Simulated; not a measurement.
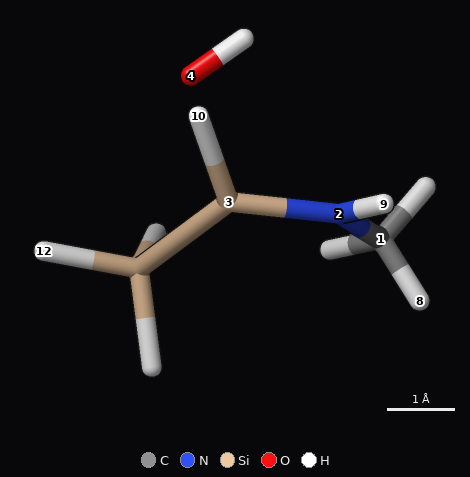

*The starting structure (stick view, seen at a tilt; atoms are numbered from 1 in the order of the input).*

# Molecular dynamics, with input and output: CH$_{9}$NOSi$_{2}$ (part 1 of 3)

The run: molecular dynamics of CH$_{9}$NOSi$_{2}$. Method and program: RKS B3LYP/6-31G*.

It belongs to a series of runs on one base structure; here: dynamics from the highest image of the converged band. Figures and captions count atoms from 1; the log counts them from 0 in places.

### Log
```
Engine: dft, x86_64-unknown-linux-gnu
Functional definition: B3LYP
  parameter a0 = 0.2
  parameter ax = 0.72
  parameter ac = 0.81
  exchange = (1 - a0 - ax)*slater_x + ax*b88_x + a0*exact_x
  correlation = (1 - ac)*vwn_rpa_c + ac*lyp_c
1115 factors; integrals over basis functions are off by at most 5.9e-4 eV
mean field evaluation 1: about -20464.6167 eV, gradient 7.0e1 eV
mean field evaluation 2: about -20439.3332 eV, gradient 1.3e2 eV
mean field evaluation 4: about -20473.9277 eV, gradient 1.2e1 eV
mean field evaluation 8: about -20474.2550 eV, gradient 7.0e-1 eV
mean field evaluation 16: about -20474.2562 eV, gradient 6.7e-5 eV
mean field -20474.25616016 eV, -752.4150359366 hartree, gradient 6.7e-5 eV, S^2 0.000000; 0 other end points of the search recorded, 0 dependent functions left out
the calculation of the forces begins
reference -20474.25643152 eV, -752.4150459088 hartree; 29, 29 occupied and 72, 72 virtual orbitals, 1115 factors
md step     0: t =     0.00 fs  T =   100.0 K  F+E_penalty+E_count = -20474.25616016 eV  E_kin = 0.155112 eV  conserved = -20474.10104816 eV  (27 SCF iters)
these checks for a lower state are left out or cut short: starts, cluster_reference, orbital_swaps, neighbouring_geometries, increment
1115 factors; integrals over basis functions are off by at most 5.9e-4 eV
mean field -20474.25304973 eV, -752.4149216304 hartree, gradient 1.9e-5 eV, S^2 0.000000; 0 other end points of the search recorded, 0 dependent functions left out
the calculation of the forces begins
reference -20474.25332122 eV, -752.4149316075 hartree; 29, 29 occupied and 72, 72 virtual orbitals, 1115 factors
md step     1: t =     0.50 fs  T =    98.0 K  F+E_penalty+E_count = -20474.25304973 eV  E_kin = 0.152059 eV  conserved = -20474.10099072 eV  (26 SCF iters)
[... from here on the SCF iterations and repeated set-up lines of each step are left out, up to the last step ...]
md step     2: t =     1.00 fs  T =    92.7 K  F+E_penalty+E_count = -20474.24455688 eV  E_kin = 0.143717 eV  conserved = -20474.10083940 eV  (26 SCF iters)
md step     3: t =     1.50 fs  T =    85.3 K  F+E_penalty+E_count = -20474.23303566 eV  E_kin = 0.132384 eV  conserved = -20474.10065194 eV  (26 SCF iters)
md step     4: t =     2.00 fs  T =    77.9 K  F+E_penalty+E_count = -20474.22139977 eV  E_kin = 0.120899 eV  conserved = -20474.10050099 eV  (25 SCF iters)
md step     5: t =     2.50 fs  T =    71.9 K  F+E_penalty+E_count = -20474.21200512 eV  E_kin = 0.111566 eV  conserved = -20474.10043883 eV  (25 SCF iters)
md step     6: t =     3.00 fs  T =    67.9 K  F+E_penalty+E_count = -20474.20583804 eV  E_kin = 0.105364 eV  conserved = -20474.10047382 eV  (24 SCF iters)
md step     7: t =     3.50 fs  T =    65.6 K  F+E_penalty+E_count = -20474.20237921 eV  E_kin = 0.101809 eV  conserved = -20474.10057047 eV  (24 SCF iters)
md step     8: t =     4.00 fs  T =    64.1 K  F+E_penalty+E_count = -20474.20013832 eV  E_kin = 0.099465 eV  conserved = -20474.10067341 eV  (25 SCF iters)
md step     9: t =     4.50 fs  T =    62.4 K  F+E_penalty+E_count = -20474.19750316 eV  E_kin = 0.096766 eV  conserved = -20474.10073687 eV  (25 SCF iters)
md step    10: t =     5.00 fs  T =    59.8 K  F+E_penalty+E_count = -20474.19346371 eV  E_kin = 0.092723 eV  conserved = -20474.10074035 eV  (25 SCF iters)
md step    11: t =     5.50 fs  T =    56.3 K  F+E_penalty+E_count = -20474.18795083 eV  E_kin = 0.087262 eV  conserved = -20474.10068899 eV  (25 SCF iters)
md step    12: t =     6.00 fs  T =    52.3 K  F+E_penalty+E_count = -20474.18176764 eV  E_kin = 0.081163 eV  conserved = -20474.10060505 eV  (25 SCF iters)
md step    13: t =     6.50 fs  T =    48.8 K  F+E_penalty+E_count = -20474.17623844 eV  E_kin = 0.075720 eV  conserved = -20474.10051824 eV  (25 SCF iters)
md step    14: t =     7.00 fs  T =    46.6 K  F+E_penalty+E_count = -20474.17273002 eV  E_kin = 0.072271 eV  conserved = -20474.10045917 eV  (25 SCF iters)
md step    15: t =     7.50 fs  T =    46.2 K  F+E_penalty+E_count = -20474.17217227 eV  E_kin = 0.071723 eV  conserved = -20474.10044970 eV  (25 SCF iters)
md step    16: t =     8.00 fs  T =    47.8 K  F+E_penalty+E_count = -20474.17470880 eV  E_kin = 0.074212 eV  conserved = -20474.10049700 eV  (25 SCF iters)
md step    17: t =     8.50 fs  T =    50.9 K  F+E_penalty+E_count = -20474.17959433 eV  E_kin = 0.079007 eV  conserved = -20474.10058708 eV  (25 SCF iters)
md step    18: t =     9.00 fs  T =    54.6 K  F+E_penalty+E_count = -20474.18542554 eV  E_kin = 0.084739 eV  conserved = -20474.10068686 eV  (26 SCF iters)
md step    19: t =     9.50 fs  T =    58.0 K  F+E_penalty+E_count = -20474.19066171 eV  E_kin = 0.089905 eV  conserved = -20474.10075637 eV  (25 SCF iters)
md step    20: t =    10.00 fs  T =    60.3 K  F+E_penalty+E_count = -20474.19422697 eV  E_kin = 0.093456 eV  conserved = -20474.10077137 eV  (25 SCF iters)
md step    21: t =    10.50 fs  T =    61.3 K  F+E_penalty+E_count = -20474.19587518 eV  E_kin = 0.095138 eV  conserved = -20474.10073730 eV  (27 SCF iters)
md step    22: t =    11.00 fs  T =    61.5 K  F+E_penalty+E_count = -20474.19610297 eV  E_kin = 0.095417 eV  conserved = -20474.10068578 eV  (25 SCF iters)
md step    23: t =    11.50 fs  T =    61.3 K  F+E_penalty+E_count = -20474.19567093 eV  E_kin = 0.095017 eV  conserved = -20474.10065364 eV  (25 SCF iters)
md step    24: t =    12.00 fs  T =    60.9 K  F+E_penalty+E_count = -20474.19506172 eV  E_kin = 0.094406 eV  conserved = -20474.10065593 eV  (26 SCF iters)
md step    25: t =    12.50 fs  T =    60.3 K  F+E_penalty+E_count = -20474.19425135 eV  E_kin = 0.093573 eV  conserved = -20474.10067852 eV  (26 SCF iters)
md step    26: t =    13.00 fs  T =    59.5 K  F+E_penalty+E_count = -20474.19291389 eV  E_kin = 0.092222 eV  conserved = -20474.10069191 eV  (26 SCF iters)
md step    27: t =    13.50 fs  T =    58.1 K  F+E_penalty+E_count = -20474.19086246 eV  E_kin = 0.090189 eV  conserved = -20474.10067324 eV  (26 SCF iters)
md step    28: t =    14.00 fs  T =    56.6 K  F+E_penalty+E_count = -20474.18839489 eV  E_kin = 0.087774 eV  conserved = -20474.10062087 eV  (24 SCF iters)
md step    29: t =    14.50 fs  T =    55.3 K  F+E_penalty+E_count = -20474.18632481 eV  E_kin = 0.085772 eV  conserved = -20474.10055261 eV  (26 SCF iters)
md step    30: t =    15.00 fs  T =    54.9 K  F+E_penalty+E_count = -20474.18571229 eV  E_kin = 0.085218 eV  conserved = -20474.10049430 eV  (26 SCF iters)
md step    31: t =    15.50 fs  T =    56.1 K  F+E_penalty+E_count = -20474.18746962 eV  E_kin = 0.087004 eV  conserved = -20474.10046549 eV  (26 SCF iters)
md step    32: t =    16.00 fs  T =    59.0 K  F+E_penalty+E_count = -20474.19205735 eV  E_kin = 0.091586 eV  conserved = -20474.10047092 eV  (27 SCF iters)
md step    33: t =    16.50 fs  T =    63.8 K  F+E_penalty+E_count = -20474.19941270 eV  E_kin = 0.098915 eV  conserved = -20474.10049734 eV  (26 SCF iters)
md step    34: t =    17.00 fs  T =    70.0 K  F+E_penalty+E_count = -20474.20915325 eV  E_kin = 0.108634 eV  conserved = -20474.10051877 eV  (27 SCF iters)
md step    35: t =    17.50 fs  T =    77.7 K  F+E_penalty+E_count = -20474.22098878 eV  E_kin = 0.120484 eV  conserved = -20474.10050452 eV  (27 SCF iters)
md step    36: t =    18.00 fs  T =    86.9 K  F+E_penalty+E_count = -20474.23520350 eV  E_kin = 0.134772 eV  conserved = -20474.10043126 eV  (30 SCF iters)
md step    37: t =    18.50 fs  T =    98.5 K  F+E_penalty+E_count = -20474.25302012 eV  E_kin = 0.152725 eV  conserved = -20474.10029490 eV  (30 SCF iters)
md step    38: t =    19.00 fs  T =   113.8 K  F+E_penalty+E_count = -20474.27666156 eV  E_kin = 0.176545 eV  conserved = -20474.10011692 eV  (30 SCF iters)
md step    39: t =    19.50 fs  T =   134.8 K  F+E_penalty+E_count = -20474.30900711 eV  E_kin = 0.209065 eV  conserved = -20474.09994197 eV  (30 SCF iters)
md step    40: t =    20.00 fs  T =   163.2 K  F+E_penalty+E_count = -20474.35289965 eV  E_kin = 0.253079 eV  conserved = -20474.09982112 eV  (30 SCF iters)
md step    41: t =    20.50 fs  T =   200.2 K  F+E_penalty+E_count = -20474.41037018 eV  E_kin = 0.310584 eV  conserved = -20474.09978613 eV  (27 SCF iters)
md step    42: t =    21.00 fs  T =   246.5 K  F+E_penalty+E_count = -20474.48216757 eV  E_kin = 0.382337 eV  conserved = -20474.09983064 eV  (31 SCF iters)
md step    43: t =    21.50 fs  T =   301.7 K  F+E_penalty+E_count = -20474.56787821 eV  E_kin = 0.467968 eV  conserved = -20474.09991035 eV  (31 SCF iters)
md step    44: t =    22.00 fs  T =   365.3 K  F+E_penalty+E_count = -20474.66661021 eV  E_kin = 0.566641 eV  conserved = -20474.09996951 eV  (30 SCF iters)
md step    45: t =    22.50 fs  T =   437.0 K  F+E_penalty+E_count = -20474.77786536 eV  E_kin = 0.677894 eV  conserved = -20474.09997161 eV  (31 SCF iters)
md step    46: t =    23.00 fs  T =   517.2 K  F+E_penalty+E_count = -20474.90211728 eV  E_kin = 0.802196 eV  conserved = -20474.09992162 eV  (31 SCF iters)
md step    47: t =    23.50 fs  T =   606.6 K  F+E_penalty+E_count = -20475.04075907 eV  E_kin = 0.940892 eV  conserved = -20474.09986667 eV  (31 SCF iters)
md step    48: t =    24.00 fs  T =   706.3 K  F+E_penalty+E_count = -20475.19539537 eV  E_kin = 1.095513 eV  conserved = -20474.09988209 eV  (30 SCF iters)
md step    49: t =    24.50 fs  T =   816.6 K  F+E_penalty+E_count = -20475.36671284 eV  E_kin = 1.266667 eV  conserved = -20474.10004607 eV  (30 SCF iters)
md step    50: t =    25.00 fs  T =   936.7 K  F+E_penalty+E_count = -20475.55330683 eV  E_kin = 1.452895 eV  conserved = -20474.10041224 eV  (30 SCF iters)
md step    51: t =    25.50 fs  T =  1063.7 K  F+E_penalty+E_count = -20475.75087173 eV  E_kin = 1.649884 eV  conserved = -20474.10098805 eV  (26 SCF iters)
md step    52: t =    26.00 fs  T =  1192.9 K  F+E_penalty+E_count = -20475.95208247 eV  E_kin = 1.850360 eV  conserved = -20474.10172296 eV  (26 SCF iters)
md step    53: t =    26.50 fs  T =  1318.3 K  F+E_penalty+E_count = -20476.14731604 eV  E_kin = 2.044797 eV  conserved = -20474.10251860 eV  (26 SCF iters)
md step    54: t =    27.00 fs  T =  1433.1 K  F+E_penalty+E_count = -20476.32609534 eV  E_kin = 2.222847 eV  conserved = -20474.10324820 eV  (26 SCF iters)
md step    55: t =    27.50 fs  T =  1531.2 K  F+E_penalty+E_count = -20476.47893088 eV  E_kin = 2.375139 eV  conserved = -20474.10379165 eV  (26 SCF iters)
md step    56: t =    28.00 fs  T =  1608.5 K  F+E_penalty+E_count = -20476.59903129 eV  E_kin = 2.494955 eV  conserved = -20474.10407659 eV  (26 SCF iters)
md step    57: t =    28.50 fs  T =  1662.8 K  F+E_penalty+E_count = -20476.68330105 eV  E_kin = 2.579201 eV  conserved = -20474.10410030 eV  (27 SCF iters)
md step    58: t =    29.00 fs  T =  1694.5 K  F+E_penalty+E_count = -20476.73229975 eV  E_kin = 2.628374 eV  conserved = -20474.10392550 eV  (27 SCF iters)
md step    59: t =    29.50 fs  T =  1705.6 K  F+E_penalty+E_count = -20476.74924907 eV  E_kin = 2.645599 eV  conserved = -20474.10365038 eV  (27 SCF iters)
md step    60: t =    30.00 fs  T =  1698.9 K  F+E_penalty+E_count = -20476.73856738 eV  E_kin = 2.635205 eV  conserved = -20474.10336252 eV  (26 SCF iters)
md step    61: t =    30.50 fs  T =  1677.2 K  F+E_penalty+E_count = -20476.70458388 eV  E_kin = 2.601474 eV  conserved = -20474.10311008 eV  (29 SCF iters)
md step    62: t =    31.00 fs  T =  1642.7 K  F+E_penalty+E_count = -20476.65086842 eV  E_kin = 2.547971 eV  conserved = -20474.10289719 eV  (27 SCF iters)
md step    63: t =    31.50 fs  T =  1597.3 K  F+E_penalty+E_count = -20476.58024145 eV  E_kin = 2.477543 eV  conserved = -20474.10269833 eV  (27 SCF iters)
md step    64: t =    32.00 fs  T =  1542.6 K  F+E_penalty+E_count = -20476.49522428 eV  E_kin = 2.392740 eV  conserved = -20474.10248432 eV  (27 SCF iters)
md step    65: t =    32.50 fs  T =  1480.4 K  F+E_penalty+E_count = -20476.39854435 eV  E_kin = 2.296303 eV  conserved = -20474.10224157 eV  (27 SCF iters)
md step    66: t =    33.00 fs  T =  1412.8 K  F+E_penalty+E_count = -20476.29338961 eV  E_kin = 2.191411 eV  conserved = -20474.10197892 eV  (27 SCF iters)
md step    67: t =    33.50 fs  T =  1342.0 K  F+E_penalty+E_count = -20476.18330308 eV  E_kin = 2.081580 eV  conserved = -20474.10172295 eV  (27 SCF iters)
md step    68: t =    34.00 fs  T =  1270.2 K  F+E_penalty+E_count = -20476.07179588 eV  E_kin = 1.970292 eV  conserved = -20474.10150367 eV  (27 SCF iters)
md step    69: t =    34.50 fs  T =  1199.5 K  F+E_penalty+E_count = -20475.96187853 eV  E_kin = 1.860534 eV  conserved = -20474.10134430 eV  (28 SCF iters)
md step    70: t =    35.00 fs  T =  1131.1 K  F+E_penalty+E_count = -20475.85570690 eV  E_kin = 1.754457 eV  conserved = -20474.10125030 eV  (28 SCF iters)
md step    71: t =    35.50 fs  T =  1065.9 K  F+E_penalty+E_count = -20475.75448624 eV  E_kin = 1.653277 eV  conserved = -20474.10120921 eV  (28 SCF iters)
md step    72: t =    36.00 fs  T =  1004.1 K  F+E_penalty+E_count = -20475.65865460 eV  E_kin = 1.557458 eV  conserved = -20474.10119624 eV  (28 SCF iters)
md step    73: t =    36.50 fs  T =   945.8 K  F+E_penalty+E_count = -20475.56826255 eV  E_kin = 1.467077 eV  conserved = -20474.10118589 eV  (26 SCF iters)
md step    74: t =    37.00 fs  T =   891.1 K  F+E_penalty+E_count = -20475.48337433 eV  E_kin = 1.382213 eV  conserved = -20474.10116094 eV  (30 SCF iters)
md step    75: t =    37.50 fs  T =   840.2 K  F+E_penalty+E_count = -20475.40432472 eV  E_kin = 1.303205 eV  conserved = -20474.10111956 eV  (30 SCF iters)
md step    76: t =    38.00 fs  T =   793.4 K  F+E_penalty+E_count = -20475.33175641 eV  E_kin = 1.230686 eV  conserved = -20474.10107079 eV  (30 SCF iters)
md step    77: t =    38.50 fs  T =   751.4 K  F+E_penalty+E_count = -20475.26650942 eV  E_kin = 1.165488 eV  conserved = -20474.10102142 eV  (29 SCF iters)
md step    78: t =    39.00 fs  T =   714.7 K  F+E_penalty+E_count = -20475.20950898 eV  E_kin = 1.108534 eV  conserved = -20474.10097532 eV  (30 SCF iters)
md step    79: t =    39.50 fs  T =   683.9 K  F+E_penalty+E_count = -20475.16169708 eV  E_kin = 1.060758 eV  conserved = -20474.10093898 eV  (29 SCF iters)
md step    80: t =    40.00 fs  T =   659.5 K  F+E_penalty+E_count = -20475.12392913 eV  E_kin = 1.022999 eV  conserved = -20474.10093020 eV  (29 SCF iters)
md step    81: t =    40.50 fs  T =   641.9 K  F+E_penalty+E_count = -20475.09670650 eV  E_kin = 0.995724 eV  conserved = -20474.10098291 eV  (28 SCF iters)
md step    82: t =    41.00 fs  T =   630.9 K  F+E_penalty+E_count = -20475.07968452 eV  E_kin = 0.978540 eV  conserved = -20474.10114445 eV  (28 SCF iters)
md step    83: t =    41.50 fs  T =   625.1 K  F+E_penalty+E_count = -20475.07101072 eV  E_kin = 0.969546 eV  conserved = -20474.10146503 eV  (29 SCF iters)
md step    84: t =    42.00 fs  T =   621.9 K  F+E_penalty+E_count = -20475.06665738 eV  E_kin = 0.964675 eV  conserved = -20474.10198223 eV  (29 SCF iters)
md step    85: t =    42.50 fs  T =   617.2 K  F+E_penalty+E_count = -20475.06001957 eV  E_kin = 0.957330 eV  conserved = -20474.10268994 eV  (29 SCF iters)
md step    86: t =    43.00 fs  T =   605.2 K  F+E_penalty+E_count = -20475.04223263 eV  E_kin = 0.938739 eV  conserved = -20474.10349394 eV  (29 SCF iters)
md step    87: t =    43.50 fs  T =   580.1 K  F+E_penalty+E_count = -20475.00389621 eV  E_kin = 0.899749 eV  conserved = -20474.10414754 eV  (29 SCF iters)
md step    88: t =    44.00 fs  T =   538.2 K  F+E_penalty+E_count = -20474.93904851 eV  E_kin = 0.834837 eV  conserved = -20474.10421146 eV  (29 SCF iters)
md step    89: t =    44.50 fs  T =   482.6 K  F+E_penalty+E_count = -20474.85170962 eV  E_kin = 0.748553 eV  conserved = -20474.10315629 eV  (29 SCF iters)
md step    90: t =    45.00 fs  T =   427.0 K  F+E_penalty+E_count = -20474.76308188 eV  E_kin = 0.662332 eV  conserved = -20474.10074992 eV  (29 SCF iters)
md step    91: t =    45.50 fs  T =   397.1 K  F+E_penalty+E_count = -20474.71352976 eV  E_kin = 0.615882 eV  conserved = -20474.09764760 eV  (29 SCF iters)
md step    92: t =    46.00 fs  T =   422.9 K  F+E_penalty+E_count = -20474.75145236 eV  E_kin = 0.655927 eV  conserved = -20474.09552511 eV  (30 SCF iters)
md step    93: t =    46.50 fs  T =   523.8 K  F+E_penalty+E_count = -20474.90852591 eV  E_kin = 0.812503 eV  conserved = -20474.09602321 eV  (28 SCF iters)
md step    94: t =    47.00 fs  T =   694.7 K  F+E_penalty+E_count = -20475.17681190 eV  E_kin = 1.077610 eV  conserved = -20474.09920225 eV  (29 SCF iters)
md step    95: t =    47.50 fs  T =   905.8 K  F+E_penalty+E_count = -20475.50846320 eV  E_kin = 1.405074 eV  conserved = -20474.10338954 eV  (28 SCF iters)
md step    96: t =    48.00 fs  T =  1117.2 K  F+E_penalty+E_count = -20475.83958358 eV  E_kin = 1.732911 eV  conserved = -20474.10667228 eV  (28 SCF iters)
```

Timing: the B3LYP/6-31G* dynamics run behind this (14 atoms in its input) took 9 min on 2 threads of AMD EPYC 7B13 (Zen 3), with a peak memory of 0.26 GiB. Launch command: `dft run input.yaml --threads 2 --pin off --max-ram 3072MiB --backend cpu --events-out ev --progress --plain --runs-dir out`. The host was shared, and the program was a development build.
